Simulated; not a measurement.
A series of calculations on SiH₂OCl₄

### Relaxation

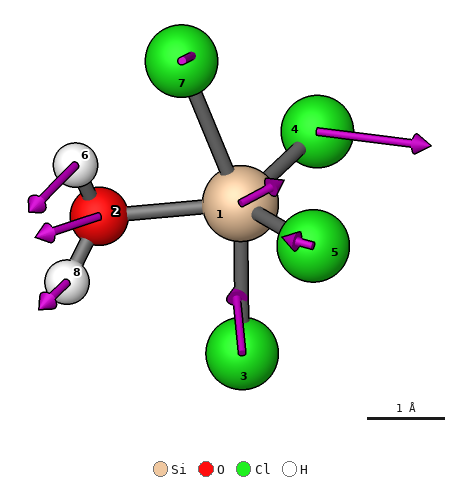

This is a relaxation of SiH₂OCl₄ (started from a transition state, displaced along its imaginary mode). The starting structure is drawn; purple arrows show the displacements, at their true length. The two geometries are superimposed by the best rigid fit.

Style: ball-and-stick. Shown at a tilt.

All numbers below come from an electronic-structure code, RKS PBE0-D4/def2-TZVP.

The input:
```yaml
crystal:
  periodic: [false, false, false]
  atoms:
    - {symbol: Si, position_ang: [-0.608327, -0.083077, 0.177462]}
    - {symbol: O, position_ang: [1.242680, -0.133909, -0.117995]}
    - {symbol: Cl, position_ang: [-0.546264, -2.019540, -0.755411]}
    - {symbol: Cl, position_ang: [-1.241803, -0.703774, 2.005450]}
    - {symbol: Cl, position_ang: [-1.923341, 0.719945, -1.168872]}
    - {symbol: H, position_ang: [1.463497, 0.764806, -0.020893]}
    - {symbol: Cl, position_ang: [0.050145, 1.916732, 0.879764]}
    - {symbol: H, position_ang: [1.563412, -0.461183, -0.999405]}
basis:
  gaussian: {orbitals: def2-TZVP}
hamiltonian: {xc: pbe0, dispersion: d4}
relax: {f_tol: 0.005, max_steps: 200}
```

Run as
```bash
dft run in.yaml --threads 8 --pin off --events-out ev --progress --plain --max-ram 19148MiB
```

**What did the optimiser do to the structure, and how much energy did it gain?**

After 33 accepted moves (39 points after the start) the energy has fallen by 91.6 kJ/mol. Largest force component: 2.7 eV/Å at the start, 0.0014 eV/Å at the end. The line search rejected the trial steps at points 3, 22, 24, 26, 28, 30 of the run, counted from 0. The forces were under the threshold at step 25 (counted from 0), but the run went on from there. The atom that moves furthest after the best rigid fit is Cl4 (1.68 Å). By element the largest moves are Cl 1.68 Å, H 1.30 Å, O 1.09 Å, Si 0.75 Å. Some distances before and after: Si1–O2 1.875 → 3.462 Å, H6–Cl7 2.034 → 3.581 Å, O2–Cl7 2.573 → 3.409 Å, Si1–Cl7 2.219 → 2.017 Å. Bonds break, among them: Si1–O2 (1.88 → 3.46 Å). Bond angles that change, for instance: Cl3–Si1–Cl7 160.1° → 111.1°, Cl5–Si1–Cl7 92.6° → 110.4°, Cl3–Si1–Cl5 95.0° → 110.2°. Cost: 5.9 min on 8 threads of Intel Xeon @ 2.50GHz, on a shared host.

### Relaxation

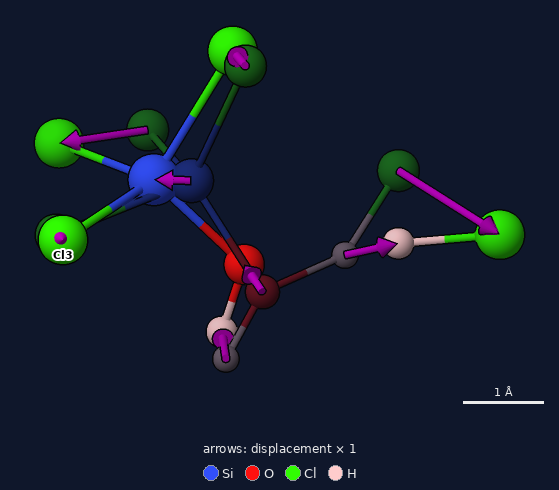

This is a relaxation of SiH₂OCl₄ (started from a transition state, displaced along its imaginary mode). The starting structure is drawn faded, the final one solid; purple arrows show the displacements, at their true length. The two geometries are superimposed by the best rigid fit.

Style: ball-and-stick. Shown at a tilt.

Method: RKS PBE0-D4/def2-TZVP.

Input file:
```yaml
crystal:
  periodic: [false, false, false]
  atoms:
    - {symbol: Si, position_ang: [-0.549462, -0.406872, 0.000512]}
    - {symbol: O, position_ang: [1.064778, -0.067161, -0.241676]}
    - {symbol: Cl, position_ang: [-0.651965, -2.255600, -0.839321]}
    - {symbol: Cl, position_ang: [-1.111950, -0.654192, 1.930548]}
    - {symbol: Cl, position_ang: [-1.795116, 0.741894, -1.113938]}
    - {symbol: H, position_ang: [1.069162, 1.131808, 0.243322]}
    - {symbol: Cl, position_ang: [0.414055, 2.112938, 0.906216]}
    - {symbol: H, position_ang: [1.560498, -0.602816, -0.885564]}
basis:
  gaussian: {orbitals: def2-TZVP}
hamiltonian: {xc: pbe0, dispersion: d4}
relax: {f_tol: 0.005, max_steps: 200}
```

Command:
```bash
dft run in.yaml --threads 8 --pin off --events-out ev --progress --plain --max-ram 19148MiB
```

Q: What did the optimiser do to the structure, and how much energy did it gain?

A: After 38 accepted moves (41 points after the start) the energy has fallen by 85.7 kJ/mol. The largest force component goes from 1.7 to 0.0025 eV/Å. The line search rejected the trial steps at points 9, 11, 17 of the run, counted from 0. The largest move after the best rigid fit is that of Cl7, 1.70 Å. Largest moves by element: Cl 1.70 Å, H 0.95 Å, O 0.59 Å, Si 0.48 Å. Among the contacts that change: Si1–Cl7 2.846 → 4.444 Å, O2–Cl7 2.548 → 3.257 Å, O2–H6 1.293 → 1.969 Å, H6–Cl7 1.353 → 1.289 Å. Among the angles between lasting bonds that change: O2–Si1–Cl3 100.0° → 110.6°, O2–Si1–Cl4 115.6° → 105.8°, Cl3–Si1–Cl4 105.6° → 110.7°. Among other motions, groups turn about Si1–O2 by about 45°. Cost: 6.1 min on 8 threads of Intel Xeon @ 2.50GHz, with other jobs on the host.

### Reaction

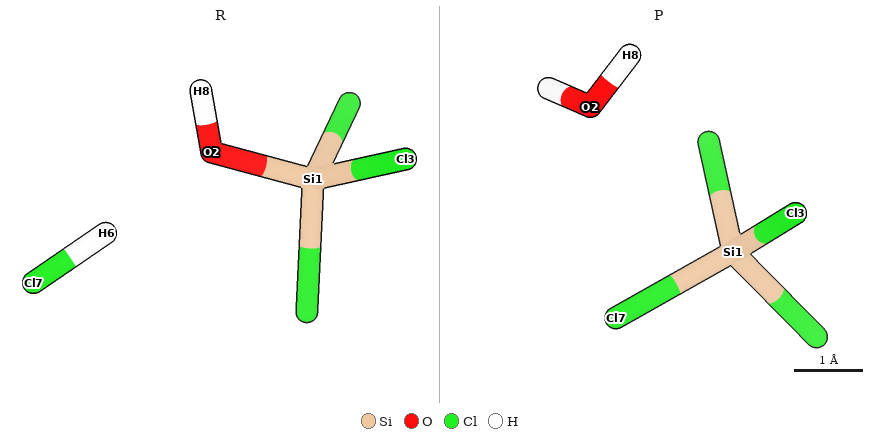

Reactant (R) and product (P) of one elementary step of SiH2OCl4. The picture is a stick view, seen from a free direction.

Stationary points at PBE0-D4/def2-TZVP, single-point energies with B2PLYP, B3LYP-D4, PBE0-D4 (def2-TZVPP where no basis is named). The energies are electronic, without zero-point or thermal terms, and both ends are the relaxed geometries reached downhill from the saddle, with any fragments still in contact.

Predict the saddle point between them and the barrier.

Answer. Counted by bonded pieces, R holds HCl + SiHCl₃O and P holds H₂O + SiCl₄. From R over the saddle to P, bonds form: Cl–Si (4.44 → 2.53 → 2.02 Å), H–O (1.97 → 1.09 → 0.96 Å). Bonds break: O–Si (1.63 → 1.76 → 3.46 Å), Cl–H (1.29 → 1.68 → 3.58 Å). The saddle has one imaginary mode, 392i cm⁻¹. The end P keeps a soft imaginary mode of 35i cm⁻¹, so it isn't quite a minimum. With B2PLYP the barrier is 32.7 kcal/mol from R and 25.8 kcal/mol from P, and P lies 6.9 kcal/mol above R.

```tsv
level	barrier from R (kcal/mol)	barrier from P (kcal/mol)	P less R (kcal/mol)
B2PLYP	32.7	25.8	6.9
B3LYP-D4	31.0	25.1	5.9
PBE0-D4	27.1	22.6	4.5
```

The saddle point in the same view, with dashed sticks for the bonds that form or break:

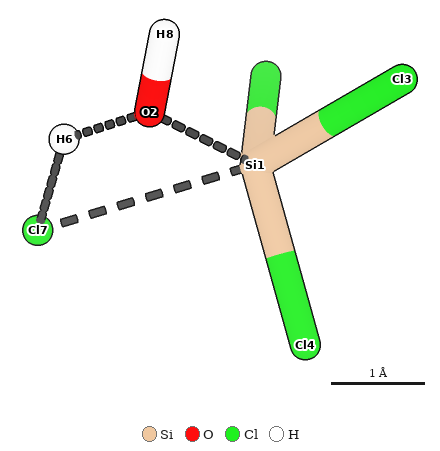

### Reaction

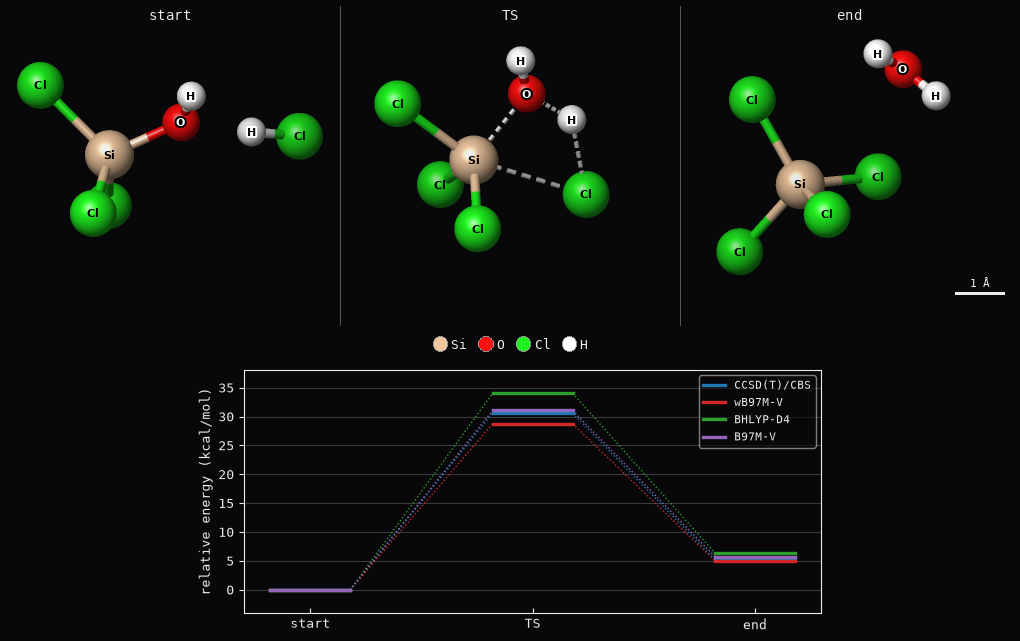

A reaction step of SiH₂OCl₄, with its energy diagram. A ball-and-stick model, seen at a tilt. Dashed sticks mark bonds that form or break.

Stationary points at PBE0-D4/def2-TZVP, single-point energies with CCSD(T)/CBS, wB97M-V, BHLYP-D4, B97M-V (def2-TZVPP where no basis is named). The energies are electronic, without zero-point or thermal terms, and both ends are the relaxed geometries reached downhill from the saddle, with any fragments still in contact. CCSD(T)/CBS stands for a frozen-core estimate: MP2 correlation extrapolated from def2-TZVPP and def2-QZVPP, CCSD(T) minus MP2 from the smaller set.

**Describe the step and its energetics.**

Counted by bonded pieces, the start holds HCl + SiHCl₃O and the end holds H₂O + SiCl₄. From the start over the saddle to the end, bonds form: Cl–Si (4.44 → 2.53 → 2.02 Å), H–O (1.97 → 1.09 → 0.96 Å). Bonds break: O–Si (1.63 → 1.76 → 3.46 Å), Cl–H (1.29 → 1.68 → 3.58 Å). The saddle has one imaginary mode, 392i cm⁻¹. The end the end keeps a soft imaginary mode of 35i cm⁻¹, so it isn't quite a minimum. With CCSD(T)/CBS the barrier is 30.6 kcal/mol from the start and 25.3 kcal/mol from the end, and the end lies 5.3 kcal/mol above the start.

```csv
level,barrier from the start (kcal/mol),barrier from the end (kcal/mol),the end less the start (kcal/mol)
CCSD(T)/CBS,30.6,25.3,5.3
wB97M-V,28.7,23.7,5.0
BHLYP-D4,34.0,27.7,6.4
B97M-V,31.1,25.3,5.8
```

Against CCSD(T)/CBS, B97M-V comes closest on the barrier from the start (+0.5 kcal/mol) and BHLYP-D4 misses most (+3.4 kcal/mol).
